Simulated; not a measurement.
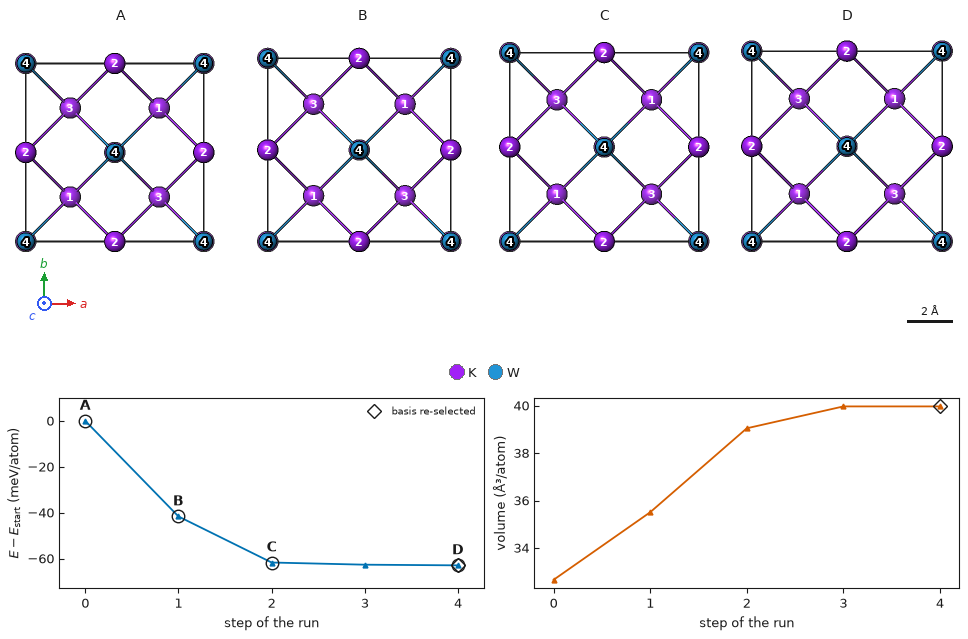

Frames of a relaxation of solid K3W (a generated structure, set up in Fm-3m), marked on the history of the run. The picture is a ball-and-stick view of the conventional cell (4 times the calculation's cell), seen along the c axis. Lengths and directions refer to the drawn axes.

The calculation used an electronic-structure code, DFT PBE, scalar-relativistic, plane waves, PAW. (plane-wave cutoff 420 eV; k-point mesh 10 × 10 × 10; occupations gaussian; smearing width 0.1 eV; no spin polarisation; cell and atoms relaxed; force threshold 0.01 eV/Å; at most 80 steps)

> What happens along the run?

No atom moves by more than 0.005 Å relative to the cell. The volume changes by +22.4 %, with a = b = c 8.054 → 8.615 Å (+7.0 %). Near-neighbour distances that change, for instance: K1–K2 3.488 → 3.731 Å, K1–W4 3.488 → 3.731 Å. The space group stays Fm-3m (No. 225). Over 3 accepted moves (4 points after the start) the energy falls by 63.0 meV per atom. All forces vanish by symmetry, so only the cell relaxes. The pressure goes from 3.17 to 0.05 GPa. At 1 point the geometry stayed and the basis and grid were re-selected for the new cell (energy shift of 0.3 meV per atom at most each time). The run took 91 s on 1 thread of Arm Neoverse N1, on a shared host, peak memory 0.49 GiB. Energy changes below include the shifts from bases selected anew. From step 0 to 1: volume +8.7 %, energy −41.7 meV per atom. From step 1 to 2: volume +10.0 %, energy −20.1 meV per atom. From step 2 to 4: volume +2.4 %, energy −1.2 meV per atom.

```
step  E − E(0), meV/atom  pressure, GPa  volume, Å³/atom                      note
   0                0.00           3.17           32.656                          
   1              -41.65           1.62           35.506                          
   2              -61.73           0.30           39.045                          
   3              -62.68           0.04           39.967                          
   4              -62.97           0.05           39.967  same geometry, new basis
```
